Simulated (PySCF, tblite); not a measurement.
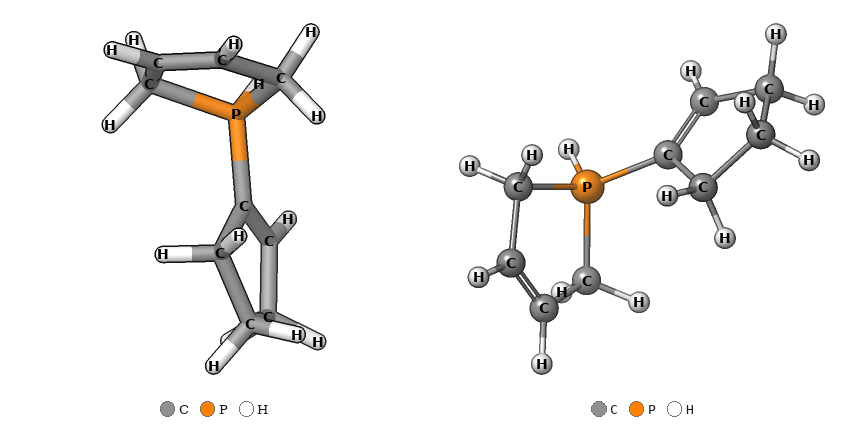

Two views of one molecule.

The species has charge +1 and is a spin singlet. Computed geometry: GFN2-xTB optimisation. A GFN2-xTB frequency run at this geometry shows a minimum.

Which formula does it have?

C9H14P(+), 24 atoms: 9 carbon, 14 hydrogen and 1 phosphorus.

Which point group does it belong to?

C1.

More results for the same structure follow; atom numbers are the same in all pictures, views and colours differ.

Geometry

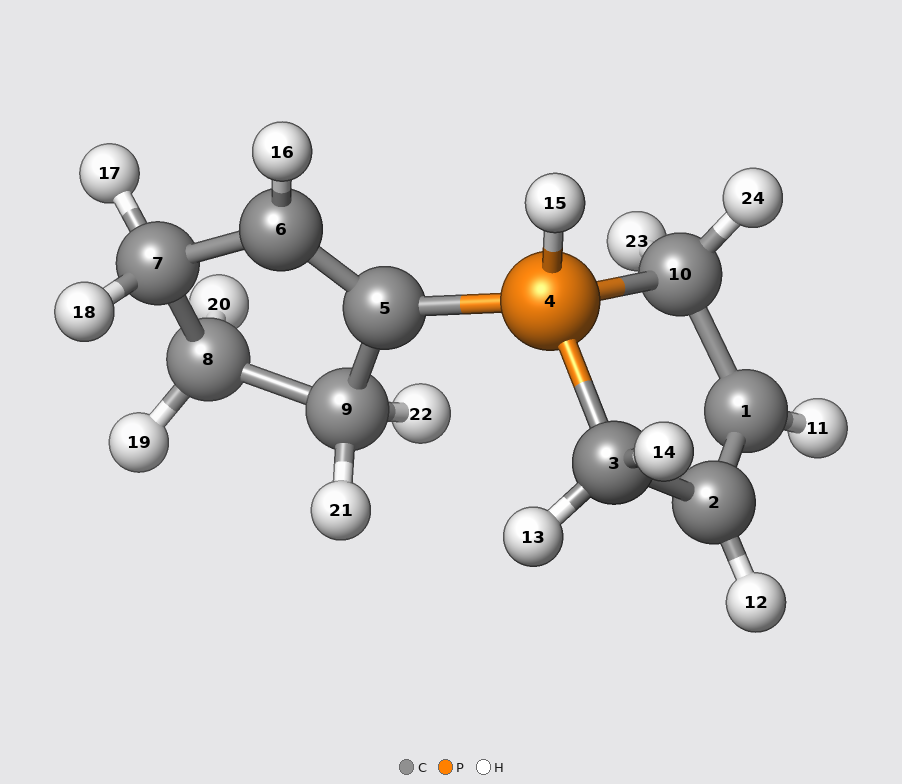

A GFN2-xTB frequency run at this geometry shows a minimum.

Describe the coordination of atom 1.

C1 has 3 neighbours (C2 at 1.32, C10 at 1.51, H11 at 1.08 Å); the arrangement is trigonal planar.

How are the neighbours of atom 2 arranged?

C2 has 3 neighbours (C1 at 1.32, C3 at 1.51, H12 at 1.08 Å); the arrangement is trigonal planar.

How are the neighbours of atom 3 arranged?

C3 has 4 neighbours (C2 at 1.51, P4 at 1.83, H13 at 1.09, H14 at 1.09 Å); the arrangement is tetrahedral.

Describe the coordination of atom 10.

C10 has 4 neighbours (C1 at 1.51, P4 at 1.83, H23 at 1.09, H24 at 1.09 Å); the arrangement is tetrahedral.

What is the dihedral angle C10–P4–C5–C9?

57° in size, that is gauche.

Ring current

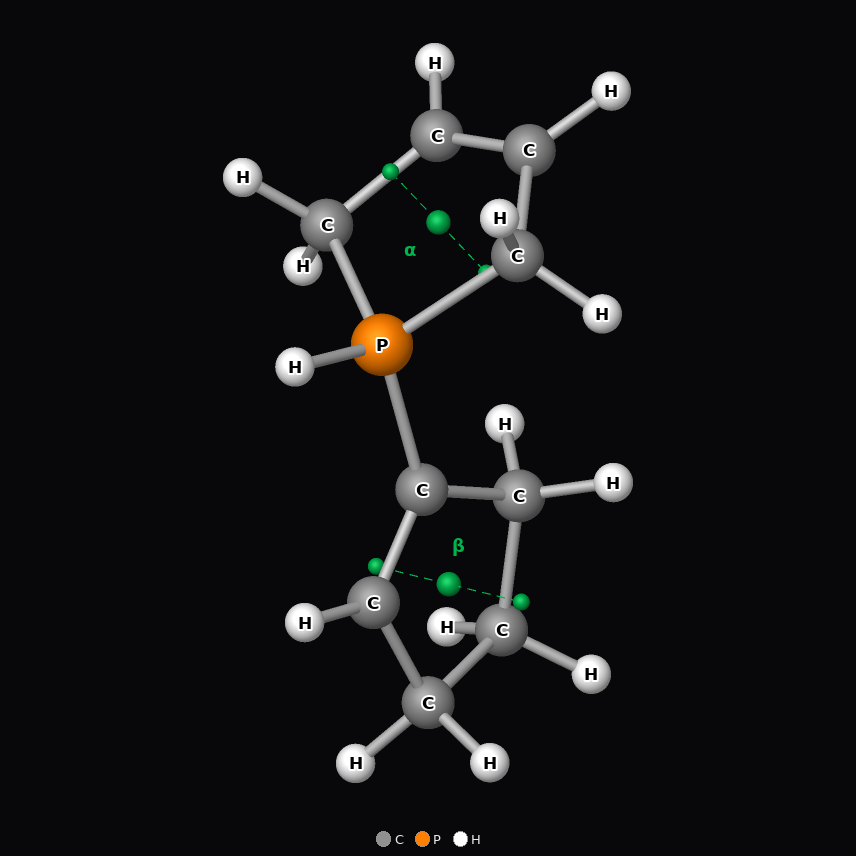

The small points mark where nucleus-independent chemical shifts (NICS) were computed: at the centre of each lettered ring and 1 Å above and below it. A GFN2-xTB frequency run at this geometry shows a minimum. Level of theory: GIAO PBE0/pcSseg-1 NMR shielding, non-relativistic, gas phase (PySCF 2.14.0).

Give NICS(0), NICS(1) and the out-of-plane component NICS(1)zz for each ring (means of the two sides).

```
ring  members  NICS(0)  NICS(1)  NICS(1)zz
   α      C4P     −3.4     −3.8       −4.7
   β       C5     −1.9     −2.8       −2.2
```

Values in ppm.

What do the values say about the ring currents?

Ring α: weak, as in a non-aromatic ring. Ring β: weak, as in a non-aromatic ring. NICS is one index among several.

NMR shielding

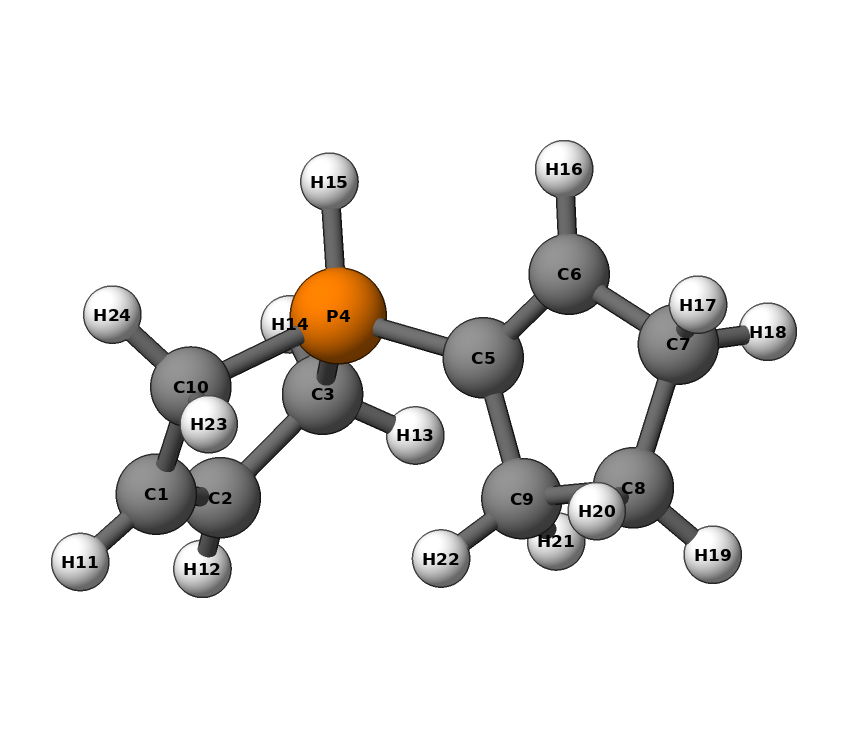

A GFN2-xTB frequency run at this geometry shows a minimum. Properties computed with GIAO PBE0/pcSseg-1 NMR shielding, non-relativistic, gas phase (PySCF 2.14.0). Principal shieldings σ11 ≤ σ22 ≤ σ33, span Ω = σ33 − σ11, skew κ = 3(σiso − σ22)/Ω.

Give the shielding tensors of the P atoms.

```tsv
atom	σ11	σ22	σ33	σiso	Ω	κ
P4	282.2	353.0	362.7	332.6	80.5	−0.76
```

Shieldings and span in ppm.

Electronic properties

A GFN2-xTB frequency run at this geometry shows a minimum. Properties computed with PBE0/pcSseg-1, gas phase (PySCF 2.14.0).

What is the HOMO–LUMO gap?

6.48 eV.

What is the HOMO energy (Kohn–Sham orbital)?

−11.53 eV.

The geometry is semi-empirical. Around P such bond lengths and angles can be off by a tenth of an ångström or more and by several degrees, and values that hang on the shape move with them.

Wall times with 24 atoms in the input: PBE0/pcSseg-1 NMR shielding in PySCF, 57 s, on one thread of Arm Neoverse V1. The hosts were shared, so the times are rough.
